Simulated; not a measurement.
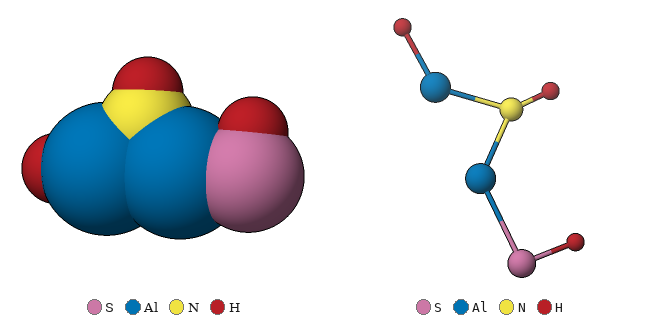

The same structure drawn twice, from different directions.

The computed structure is the end point of a PBE0-D4/def2-TZVP optimisation. No frequency run is at hand to confirm it as a minimum.

> What is the molecular formula?

Al₂H₃NS, 7 atoms: 2 aluminium, 3 hydrogen, 1 nitrogen and 1 sulfur.

> Give the symmetry (Schoenflies symbol).

Cs.

> How many atoms are distinct by symmetry?

7: 1 S, 1 Al, 1 N, 1 Al, 1 H, 1 H, 1 H.

> How many bonds of each kind are drawn?

2 Al–N, 1 Al–S, 1 S–H, 1 Al–H, 1 N–H. Sticks follow a distance rule.

The PBE0-D4/def2-TZVP relaxation behind this (7 atoms in its input) took 44 s on 2 threads of Arm Neoverse V1. The host was shared with other jobs. The program was a development build.
